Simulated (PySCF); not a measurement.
La2F (charge +2): single-point calculation (part 1 of 2)

La2F, charge +2, multiplicity 2, computed with ROHF/def2-svp, nevpt2 (PySCF 2.14.0).

Figures and captions count atoms from 1; the log counts them from 0 in places.

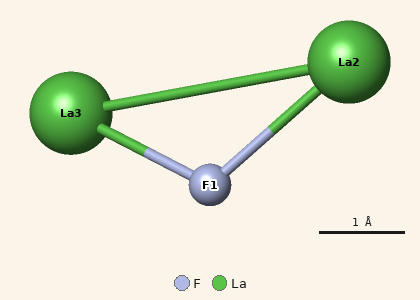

Figure 1. The structure as given in the input (ball-and-stick view, seen at a tilt; atoms are numbered from 1 in the order of the input). Sticks mark near contacts.

Input file
```python
from pyscf import gto, scf, mcscf, mrpt

mol = gto.M(
    atom='F -1.1237 0.0161 0; La 0.0769 -0.0011 1.9424; La 0.0769 -0.0011 -1.9424',
    basis='def2-svp',
    ecp={'La': 'def2-svp'},
    charge=2,
    spin=1,
    verbose=4,
)
mf = scf.ROHF(mol)
mf.kernel()
mc = mcscf.CASSCF(mf, 6, 7)
mc.kernel()
mc.analyze()
mrpt.NEVPT(mc).kernel()
mf.dip_moment()
print('orbital energies (hartree):', mf.mo_energy[..., max(0, mol.nelec[1]-3):mol.nelec[0]+3].round(4))
```

Hardware: 1 CPU thread, shared host.

Launch command:
```bash
OMP_NUM_THREADS=1 python input.py
```

What the program printed
```
PySCF version 2.14.0

[INPUT] verbose = 4
[INPUT] num. atoms = 3
[INPUT] num. electrons = 29
[INPUT] charge = 2
[INPUT] spin (= nelec alpha-beta = 2S) = 1
[INPUT] symmetry False subgroup None
[INPUT] Mole.unit = angstrom
[INPUT] Symbol           X                Y                Z      unit          X                Y                Z       unit  Magmom
[INPUT]  1 F     -1.123700000000   0.016100000000   0.000000000000 AA   -2.123485246174   0.030424590605   0.000000000000 Bohr   0.0
[INPUT]  2 La     0.076900000000  -0.001100000000   1.942400000000 AA    0.145319938979  -0.002078698737   3.670604024355 Bohr   0.0
[INPUT]  3 La     0.076900000000  -0.001100000000  -1.942400000000 AA    0.145319938979  -0.002078698737  -3.670604024355 Bohr   0.0

nuclear repulsion = 62.3654879117711
number of shells = 30
number of NR pGTOs = 138
number of NR cGTOs = 78
basis = def2-svp
ecp = {'La': 'def2-svp'}

******** <class 'pyscf.scf.rohf.ROHF'> ********
method = ROHF
initial guess = minao
damping factor = 0
level_shift factor = 0
DIIS = <class 'pyscf.scf.diis.CDIIS'>
diis_start_cycle = 1
diis_space = 8
diis_damp = 0
SCF conv_tol = 1e-09
SCF conv_tol_grad = None
SCF max_cycles = 50
direct_scf = True
direct_scf_tol = 1e-13
num. doubly occ = 14  num. singly occ = 1
Set gradient conv threshold to 3.16228e-05
init E= -154.941189188871
  HOMO = -0.380741885863052  LUMO = -0.369881212727829  gap/eV = 0.29553
cycle= 1 E= -161.065844715412  delta_E= -6.12  |g|= 0.708  |ddm|= 9.83
  HOMO = -0.379697486271226  LUMO = -0.289942666498951  gap/eV = 2.44235
cycle= 2 E= -161.122706010328  delta_E= -0.0569  |g|= 0.437  |ddm|= 0.96
  HOMO = -0.381914443556262  LUMO = -0.295386177342219  gap/eV = 2.35455
cycle= 3 E= -161.160432746544  delta_E= -0.0377  |g|= 0.077  |ddm|= 0.34
  HOMO = -0.3796184070466  LUMO = -0.291310480973767  gap/eV = 2.40298
cycle= 4 E= -161.166283326611  delta_E= -0.00585  |g|= 0.0311  |ddm|= 0.241
  HOMO = -0.374979569296393  LUMO = -0.284629849828192  gap/eV = 2.45854
cycle= 5 E= -161.169565665176  delta_E= -0.00328  |g|= 0.0185  |ddm|= 0.23
  HOMO = -0.371716748364875  LUMO = -0.279610485489379  gap/eV = 2.50634
cycle= 6 E= -161.171727319455  delta_E= -0.00216  |g|= 0.00843  |ddm|= 0.287
  HOMO = -0.368395260992905  LUMO = -0.278280168080596  gap/eV = 2.45216
cycle= 7 E= -161.172237298439  delta_E= -0.00051  |g|= 0.00503  |ddm|= 0.139
  HOMO = -0.368031447632994  LUMO = -0.277837773715024  gap/eV = 2.45429
cycle= 8 E= -161.17241493452  delta_E= -0.000178  |g|= 0.004  |ddm|= 0.0623
  HOMO = -0.367447608068773  LUMO = -0.276940968963355  gap/eV = 2.46281
cycle= 9 E= -161.172639563212  delta_E= -0.000225  |g|= 0.00255  |ddm|= 0.106
  HOMO = -0.366483027792121  LUMO = -0.276726001163095  gap/eV = 2.44241
cycle= 10 E= -161.172740343012  delta_E= -0.000101  |g|= 0.0015  |ddm|= 0.0877
  HOMO = -0.365952972220789  LUMO = -0.276623779630946  gap/eV = 2.43077
cycle= 11 E= -161.172770684629  delta_E= -3.03e-05  |g|= 0.00101  |ddm|= 0.0405
  HOMO = -0.365907110469536  LUMO = -0.276712175984362  gap/eV = 2.42712
cycle= 12 E= -161.17278485139  delta_E= -1.42e-05  |g|= 0.000773  |ddm|= 0.0249
  HOMO = -0.365636830742893  LUMO = -0.276704938455596  gap/eV = 2.41996
cycle= 13 E= -161.172799245427  delta_E= -1.44e-05  |g|= 0.000341  |ddm|= 0.046
  HOMO = -0.365402183746653  LUMO = -0.276700924052706  gap/eV = 2.41368
cycle= 14 E= -161.172800740604  delta_E= -1.5e-06  |g|= 0.000153  |ddm|= 0.0163
  HOMO = -0.365474514550556  LUMO = -0.276686096041016  gap/eV = 2.41606
cycle= 15 E= -161.172800858144  delta_E= -1.18e-07  |g|= 8.94e-05  |ddm|= 0.00339
  HOMO = -0.365465410041132  LUMO = -0.276664777347664  gap/eV = 2.41639
cycle= 16 E= -161.172800896608  delta_E= -3.85e-08  |g|= 4.17e-05  |ddm|= 0.00116
  HOMO = -0.365476934933284  LUMO = -0.276651326057916  gap/eV = 2.41707
cycle= 17 E= -161.172800909304  delta_E= -1.27e-08  |g|= 1.26e-05  |ddm|= 0.000983
  HOMO = -0.365483329919769  LUMO = -0.276649403323736  gap/eV = 2.41729
cycle= 18 E= -161.172800910149  delta_E= -8.45e-10  |g|= 2.63e-06  |ddm|= 0.000269
  HOMO = -0.365483529139347  LUMO = -0.276649462453109  gap/eV = 2.41730
```

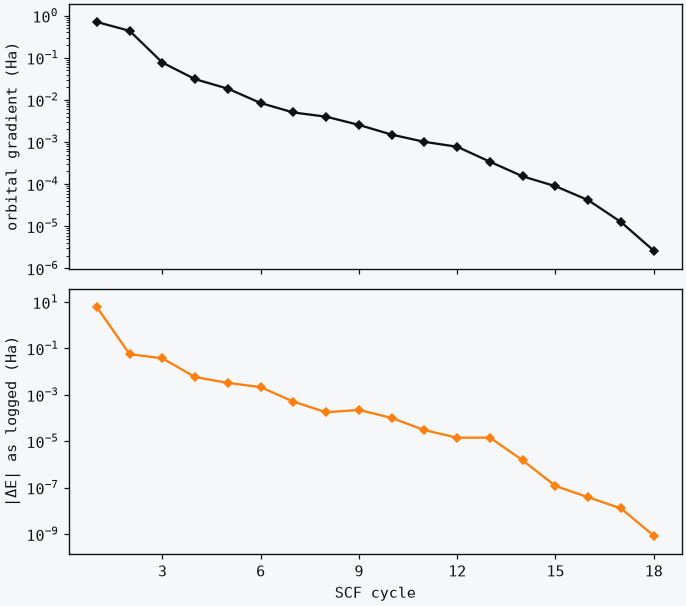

Figure 2. Convergence of the self-consistent field: orbital gradient and size of the energy change against the SCF cycle. The residual falls at every step.

```
Extra cycle  E= -161.172800910176  delta_E= -2.67e-11  |g|= 1.78e-06  |ddm|= 1.93e-05
converged SCF energy = -161.172800910176

******** <class 'pyscf.mcscf.mc1step.CASSCF'> ********
CAS (4e+3e, 6o), ncore = 11, nvir = 61
max_cycle_macro = 50
max_cycle_micro = 4
conv_tol = 1e-07
conv_tol_grad = None
orbital rotation max_stepsize = 0.02
orbital rotation threshold for CI restart = 0.01
augmented hessian ah_max_cycle = 30
augmented hessian ah_conv_tol = 1e-12
augmented hessian ah_linear dependence = 1e-14
augmented hessian ah_level shift = 1e-08
augmented hessian ah_start_tol = 2.5
augmented hessian ah_start_cycle = 3
augmented hessian ah_grad_trust_region = 3
kf_trust_region = 3
kf_interval = 4
ci_response_space = 4
ci_grad_trust_region = 3
with_dep4 0
natorb = False
canonicalization = True
sorting_mo_energy = False
ao2mo_level = 2
internal_rotation = False
******** <class 'pyscf.fci.direct_spin1.FCISolver'> ********
max. cycles = 50
conv_tol = 1e-08
davidson only = False
linear dependence = 1e-12
level shift = 0.001
max iter space = 12
nroots = 1
pspace_size = 400
spin = None
CASCI E = -161.192045692784  S^2 = 0.7500000
Set conv_tol_grad to 0.000316228
macro iter   1 ( 21 JK    4 micro), CASSCF E = -161.208160681392  dE = -1.61149886e-02  S^2 = 0.7500000
               |grad[o]|=0.043  |grad[c]|=0.012  |ddm|=0.265  |maxRot[o]|=0.314
macro iter   2 ( 21 JK    4 micro), CASSCF E = -161.221825358176  dE = -1.36646768e-02  S^2 = 0.7500000
               |grad[o]|=0.0396  |grad[c]|=0.0112  |ddm|=0.267  |maxRot[o]|=0.314
macro iter   3 ( 21 JK    4 micro), CASSCF E = -161.225991015393  dE = -4.16565722e-03  S^2 = 0.7500000
               |grad[o]|=0.0277  |grad[c]|=0.00474  |ddm|=0.126  |maxRot[o]|=0.153
macro iter   4 ( 21 JK    4 micro), CASSCF E = -161.226993506045  dE = -1.00249065e-03  S^2 = 0.7500000
               |grad[o]|=0.0113  |grad[c]|=0.00266  |ddm|=0.0544  |maxRot[o]|=0.125
macro iter   5 ( 21 JK    4 micro), CASSCF E = -161.227362792756  dE = -3.69286710e-04  S^2 = 0.7500000
               |grad[o]|=0.00504  |grad[c]|=0.00674  |ddm|=0.0256  |maxRot[o]|=0.131
macro iter   6 ( 21 JK    4 micro), CASSCF E = -161.232360620289  dE = -4.99782753e-03  S^2 = 0.7500000
               |grad[o]|=0.00425  |grad[c]|=0.0179  |ddm|=0.0405  |maxRot[o]|=0.299
macro iter   7 ( 21 JK    4 micro), CASSCF E = -161.238307034571  dE = -5.94641428e-03  S^2 = 0.7500000
               |grad[o]|=0.0224  |grad[c]|=0.00799  |ddm|=0.00843  |maxRot[o]|=0.313
macro iter   8 ( 21 JK    4 micro), CASSCF E = -161.239724875719  dE = -1.41784115e-03  S^2 = 0.7500000
               |grad[o]|=0.0131  |grad[c]|=0.00915  |ddm|=0.0146  |maxRot[o]|=0.185
macro iter   9 ( 10 JK    3 micro), CASSCF E = -161.239757475332  dE = -3.25996130e-05  S^2 = 0.7500000
               |grad[o]|=0.00167  |grad[c]|=0.0102  |ddm|=0.00475  |maxRot[o]|= 0.11
macro iter  10 ( 15 JK    4 micro), CASSCF E = -161.239753300700  dE =  4.17463164e-06  S^2 = 0.7500000
               |grad[o]|=0.001  |grad[c]|=0.0102  |ddm|=0.00316  |maxRot[o]|= 0.11
macro iter  11 ( 16 JK    3 micro), CASSCF E = -161.239758525901  dE = -5.22520079e-06  S^2 = 0.7500000
               |grad[o]|=0.000801  |grad[c]|=0.00204  |ddm|=0.00247  |maxRot[o]|=0.0469
macro iter  12 ( 21 JK    4 micro), CASSCF E = -161.239758986203  dE = -4.60301919e-07  S^2 = 0.7500000
               |grad[o]|=0.00047  |grad[c]|=0.00138  |ddm|=0.000223  |maxRot[o]|=0.0248
macro iter  13 (  7 JK    2 micro), CASSCF E = -161.239763111736  dE = -4.12553356e-06  S^2 = 0.7500000
               |grad[o]|=0.000424  |grad[c]|=0.0019  |ddm|=0.00016  |maxRot[o]|=0.0518
macro iter  14 (  7 JK    2 micro), CASSCF E = -161.239765424713  dE = -2.31297690e-06  S^2 = 0.7500000
               |grad[o]|=0.000288  |grad[c]|=0.00262  |ddm|=0.000291  |maxRot[o]|=0.0602
macro iter  15 (  3 JK    1 micro), CASSCF E = -161.239765606010  dE = -1.81296997e-07  S^2 = 0.7500000
               |grad[o]|=0.000133  |grad[c]|=0.000275  |ddm|=0.000169  |maxRot[o]|=0.0185
macro iter  16 (  3 JK    1 micro), CASSCF E = -161.239765616061  dE = -1.00504565e-08  S^2 = 0.7500000
               |grad[o]|=5.76e-05  |grad[c]|=3.28e-05  |ddm|=0.000136  |maxRot[o]|=0.00274
1-step CASSCF converged in  16 macro (250 JK  52 micro) steps
CASSCF canonicalization
Density matrix diagonal elements [1.9890321  1.99969548 0.99367764 0.85555211 1.15099191 0.01105075]
CASSCF energy = -161.239765616061
CASCI E = -161.239765616061  E(CI) = -13.0470448108664  S^2 = 0.7500000
Natural occ [1.99970827 1.9892718  1.15149165 0.99316512 0.85555211 0.01081105]
Natural orbital (expansion on meta-Lowdin AOs) in CAS space

WARN: Weak orthogonality for localized orbitals 7.330602166767803e-09

               #1        #2        #3        #4        #5
0 F 1s           0.00063  -0.00000   0.00043   0.00023  -0.00000
0 F 2s          -0.11450   0.00000  -0.00425  -0.07040   0.00000
0 F 3s          -0.00900   0.00023  -0.00633  -0.13169   0.00000
0 F 2px          0.95064   0.01410   0.03858   0.05481  -0.00000
0 F 2py         -0.01362   0.98436  -0.00055  -0.00079   0.00000
0 F 2pz          0.00000  -0.00000  -0.00000  -0.00000  -0.01928
0 F 3px         -0.03330  -0.00071  -0.03788   0.04428  -0.00000
0 F 3py          0.00042  -0.04410  -0.00018  -0.00007   0.00000
0 F 3pz         -0.00000  -0.00000  -0.00000  -0.00000  -0.02270
0 F 3dxy         0.00029  -0.01081  -0.00016  -0.00002   0.00000
0 F 3dyz         0.00000   0.00000  -0.00000   0.00000   0.00006
0 F 3dz^2        0.00586   0.00001   0.00054  -0.01311   0.00000
0 F 3dxz        -0.00000   0.00000   0.00000  -0.00000  -0.00040
0 F 3dx2-y2     -0.01002  -0.00031   0.00672   0.00136  -0.00000
1 La 5s         -0.01709   0.00000  -0.00653   0.01378   0.00908
1 La 6s         -0.03922  -0.00000  -0.12299   0.51357   0.21581
1 La 7s          0.02401   0.00002  -0.02279  -0.11404  -0.08000
1 La 8s         -0.00733   0.00002  -0.01469  -0.00706  -0.00378
1 La 9s         -0.00889  -0.00001  -0.00107   0.05133   0.01098
1 La 10s         0.00981   0.00001   0.01577  -0.07904  -0.00924
1 La 5px        -0.03953   0.00047  -0.00566  -0.02159   0.00204
1 La 5py         0.00057   0.03263   0.00008   0.00031  -0.00003
1 La 5pz        -0.10678   0.00000   0.03830   0.01180   0.03661
1 La 6px        -0.01399  -0.00048   0.04263   0.09727   0.01987
1 La 6py         0.00020  -0.03391  -0.00024  -0.00108   0.00003
1 La 6pz         0.03045   0.00007  -0.01846  -0.15434  -0.06716
1 La 7px        -0.00601  -0.00004   0.03947   0.08517   0.03548
1 La 7py         0.00008  -0.00023  -0.00010  -0.00072   0.00001
1 La 7pz        -0.03287   0.00005   0.04490  -0.03975  -0.05698
1 La 5dxy        0.13538   0.00000  -0.24097  -0.10375   0.18332
1 La 5dyz        0.06000  -0.00113   0.18136   0.27969  -0.14227
1 La 5dz^2       0.00338   0.00129   0.49344  -0.10210  -0.55270
1 La 5dxz        0.00010  -0.04491   0.01415  -0.00293  -0.01584
1 La 5dx2-y2    -0.00086  -0.07915  -0.00260  -0.00401   0.00204
1 La 6dxy        0.01526   0.00004  -0.08841  -0.08549   0.04377
1 La 6dyz       -0.00531  -0.00050   0.13838   0.21829  -0.04266
1 La 6dz^2       0.01410   0.00076   0.33622  -0.03551  -0.26672
1 La 6dxz       -0.00040   0.02777  -0.00979   0.00095   0.00764
1 La 6dx2-y2    -0.00011   0.04815   0.00189   0.00352  -0.00087
1 La 4f-3        0.00014  -0.00607  -0.00012   0.00020   0.00024
1 La 4f-2        0.00018  -0.01834   0.00029   0.00068   0.00070
1 La 4f-1       -0.00012  -0.02063  -0.00004  -0.00051   0.00001
1 La 4f+0        0.02154  -0.00001   0.00467   0.00696  -0.01031
1 La 4f+1        0.00895  -0.00026   0.01381   0.03457   0.00138
1 La 4f+2       -0.00602  -0.00050  -0.01065  -0.02710  -0.02935
1 La 4f+3       -0.00319  -0.00025   0.00408  -0.00570  -0.00565
2 La 5s         -0.01709   0.00000  -0.00653   0.01378  -0.00908
2 La 6s         -0.03922  -0.00000  -0.12299   0.51356  -0.21582
2 La 7s          0.02401   0.00002  -0.02279  -0.11404   0.08001
2 La 8s         -0.00733   0.00002  -0.01469  -0.00706   0.00378
2 La 9s         -0.00889  -0.00001  -0.00107   0.05133  -0.01099
2 La 10s         0.00981   0.00001   0.01577  -0.07904   0.00924
2 La 5px        -0.03954   0.00047  -0.00566  -0.02159  -0.00204
2 La 5py         0.00057   0.03263   0.00008   0.00031   0.00003
2 La 5pz         0.10677  -0.00000  -0.03830  -0.01180   0.03661
2 La 6px        -0.01399  -0.00048   0.04263   0.09727  -0.01987
2 La 6py         0.00020  -0.03391  -0.00024  -0.00108  -0.00003
2 La 6pz        -0.03045  -0.00007   0.01846   0.15433  -0.06717
2 La 7px        -0.00601  -0.00004   0.03947   0.08517  -0.03548
2 La 7py         0.00008  -0.00023  -0.00010  -0.00072  -0.00001
2 La 7pz         0.03287  -0.00005  -0.04490   0.03975  -0.05698
2 La 5dxy        0.13538   0.00000  -0.24097  -0.10376  -0.18332
2 La 5dyz       -0.06000   0.00113  -0.18136  -0.27969  -0.14227
2 La 5dz^2       0.00338   0.00129   0.49344  -0.10209   0.55270
2 La 5dxz       -0.00010   0.04491  -0.01415   0.00293  -0.01584
2 La 5dx2-y2    -0.00086  -0.07915  -0.00260  -0.00401  -0.00204
2 La 6dxy        0.01526   0.00004  -0.08841  -0.08549  -0.04377
2 La 6dyz        0.00531   0.00050  -0.13838  -0.21829  -0.04266
2 La 6dz^2       0.01410   0.00076   0.33622  -0.03550   0.26672
2 La 6dxz        0.00040  -0.02777   0.00979  -0.00095   0.00764
2 La 6dx2-y2    -0.00011   0.04815   0.00189   0.00352   0.00087
2 La 4f-3        0.00014  -0.00607  -0.00012   0.00020  -0.00024
2 La 4f-2       -0.00018   0.01834  -0.00029  -0.00068   0.00070
2 La 4f-1       -0.00012  -0.02063  -0.00004  -0.00051  -0.00001
2 La 4f+0       -0.02154   0.00001  -0.00467  -0.00696  -0.01031
2 La 4f+1        0.00895  -0.00026   0.01381   0.03457  -0.00138
2 La 4f+2        0.00602   0.00050   0.01065   0.02710  -0.02935
2 La 4f+3       -0.00319  -0.00025   0.00408  -0.00570   0.00565
               #6
0 F 1s          -0.00000
0 F 2s          -0.00000
0 F 3s          -0.00072
0 F 2px          0.00172
0 F 2py          0.12039
0 F 2pz         -0.00000
0 F 3px          0.01255
0 F 3py          0.85849
0 F 3pz         -0.00000
0 F 3dxy         0.01141
0 F 3dyz        -0.00000
0 F 3dz^2       -0.00003
0 F 3dxz        -0.00000
0 F 3dx2-y2      0.00032
1 La 5s         -0.00000
1 La 6s          0.00000
1 La 7s         -0.00007
1 La 8s         -0.00005
1 La 9s          0.00002
1 La 10s        -0.00003
1 La 5px        -0.00067
1 La 5py        -0.04659
1 La 5pz        -0.00000
1 La 6px         0.00136
1 La 6py         0.09533
1 La 6pz        -0.00021
1 La 7px         0.00023
1 La 7py         0.00936
1 La 7pz        -0.00013
1 La 5dxy       -0.00000
1 La 5dyz        0.00270
1 La 5dz^2      -0.00303
1 La 5dxz        0.10581
1 La 5dx2-y2     0.18844
1 La 6dxy       -0.00010
1 La 6dyz        0.00131
1 La 6dz^2      -0.00196
1 La 6dxz       -0.10844
1 La 6dx2-y2    -0.17898
1 La 4f-3        0.03526
1 La 4f-2        0.10275
1 La 4f-1        0.10209
1 La 4f+0        0.00002
1 La 4f+1        0.00135
1 La 4f+2        0.00286
1 La 4f+3        0.00148
2 La 5s         -0.00000
2 La 6s          0.00000
2 La 7s         -0.00007
2 La 8s         -0.00005
2 La 9s          0.00002
2 La 10s        -0.00003
2 La 5px        -0.00067
2 La 5py        -0.04659
2 La 5pz         0.00000
2 La 6px         0.00136
2 La 6py         0.09533
2 La 6pz         0.00021
2 La 7px         0.00023
2 La 7py         0.00936
2 La 7pz         0.00013
2 La 5dxy       -0.00000
2 La 5dyz       -0.00270
2 La 5dz^2      -0.00303
2 La 5dxz       -0.10581
2 La 5dx2-y2     0.18844
2 La 6dxy       -0.00010
2 La 6dyz       -0.00131
2 La 6dz^2      -0.00196
2 La 6dxz        0.10844
2 La 6dx2-y2    -0.17898
2 La 4f-3        0.03526
2 La 4f-2       -0.10275
2 La 4f-1        0.10209
2 La 4f+0       -0.00002
2 La 4f+1        0.00135
2 La 4f+2       -0.00286
2 La 4f+3        0.00148
<mo_coeff-mcscf|mo_coeff-hf>  1      1        0.99999774
<mo_coeff-mcscf|mo_coeff-hf>  2      2        0.99903620
<mo_coeff-mcscf|mo_coeff-hf>  3      3        0.99994459
<mo_coeff-mcscf|mo_coeff-hf>  4      4        0.97875644
<mo_coeff-mcscf|mo_coeff-hf>  5      5        0.99834794
<mo_coeff-mcscf|mo_coeff-hf>  6      6        0.99892531
<mo_coeff-mcscf|mo_coeff-hf>  7      9        0.99842336
<mo_coeff-mcscf|mo_coeff-hf>  8      7        0.99920474
<mo_coeff-mcscf|mo_coeff-hf>  9      8        0.99991904
<mo_coeff-mcscf|mo_coeff-hf>  10     10       0.99384555
<mo_coeff-mcscf|mo_coeff-hf>  11     11       0.99982136
<mo_coeff-mcscf|mo_coeff-hf>  12     12       0.99925788
<mo_coeff-mcscf|mo_coeff-hf>  13     13       0.97282036
<mo_coeff-mcscf|mo_coeff-hf>  14     14       0.98730904
<mo_coeff-mcscf|mo_coeff-hf>  15     15       0.55756915
<mo_coeff-mcscf|mo_coeff-hf>  15     20       0.78424378
<mo_coeff-mcscf|mo_coeff-hf>  16     16       0.92376467
<mo_coeff-mcscf|mo_coeff-hf>  17     21      -0.43794210
<mo_coeff-mcscf|mo_coeff-hf>  17     67       0.75308940
<mo_coeff-mcscf|mo_coeff-hf>  18     15      -0.74745653
<mo_coeff-mcscf|mo_coeff-hf>  18     20       0.56789872
<mo_coeff-mcscf|mo_coeff-hf>  19     18       0.94080050
<mo_coeff-mcscf|mo_coeff-hf>  20     17       0.93796778
<mo_coeff-mcscf|mo_coeff-hf>  21     23       0.92420500
<mo_coeff-mcscf|mo_coeff-hf>  22     19       0.93600710
<mo_coeff-mcscf|mo_coeff-hf>  23     25       0.97736243
<mo_coeff-mcscf|mo_coeff-hf>  24     22       0.92582182
<mo_coeff-mcscf|mo_coeff-hf>  25     24       0.88782407
<mo_coeff-mcscf|mo_coeff-hf>  26     26       0.93586179
<mo_coeff-mcscf|mo_coeff-hf>  27     27       0.96388996
<mo_coeff-mcscf|mo_coeff-hf>  28     28       0.98665517
<mo_coeff-mcscf|mo_coeff-hf>  29     29       0.98136746
<mo_coeff-mcscf|mo_coeff-hf>  30     30       0.96127378
<mo_coeff-mcscf|mo_coeff-hf>  31     31       0.99658920
<mo_coeff-mcscf|mo_coeff-hf>  32     32       0.97691541
<mo_coeff-mcscf|mo_coeff-hf>  33     33       0.97605858
<mo_coeff-mcscf|mo_coeff-hf>  34     35       0.97264955
<mo_coeff-mcscf|mo_coeff-hf>  35     34       0.97065340
<mo_coeff-mcscf|mo_coeff-hf>  36     38       0.97843618
<mo_coeff-mcscf|mo_coeff-hf>  37     37       0.97682607
<mo_coeff-mcscf|mo_coeff-hf>  38     36       0.99667782
<mo_coeff-mcscf|mo_coeff-hf>  39     39       0.99667244
<mo_coeff-mcscf|mo_coeff-hf>  40     40       0.97980514
<mo_coeff-mcscf|mo_coeff-hf>  41     41       0.99752184
<mo_coeff-mcscf|mo_coeff-hf>  42     42       0.99623461
<mo_coeff-mcscf|mo_coeff-hf>  43     21       0.66366021
<mo_coeff-mcscf|mo_coeff-hf>  43     45       0.41478642
<mo_coeff-mcscf|mo_coeff-hf>  43     58       0.40052753
<mo_coeff-mcscf|mo_coeff-hf>  44     43       0.99463094
<mo_coeff-mcscf|mo_coeff-hf>  45     44       0.99683395
<mo_coeff-mcscf|mo_coeff-hf>  46     46       0.99879962
<mo_coeff-mcscf|mo_coeff-hf>  47     47       0.99804181
<mo_coeff-mcscf|mo_coeff-hf>  48     48       0.99767173
<mo_coeff-mcscf|mo_coeff-hf>  49     45       0.87745694
<mo_coeff-mcscf|mo_coeff-hf>  50     50       0.95452955
<mo_coeff-mcscf|mo_coeff-hf>  51     49       0.99706946
<mo_coeff-mcscf|mo_coeff-hf>  52     51       0.97581460
```

Timing: the PySCF run behind this (3 atoms in its input) needed 39 s of wall time on one thread of Arm Neoverse N1. The machine was shared with other jobs, which can slow a run.
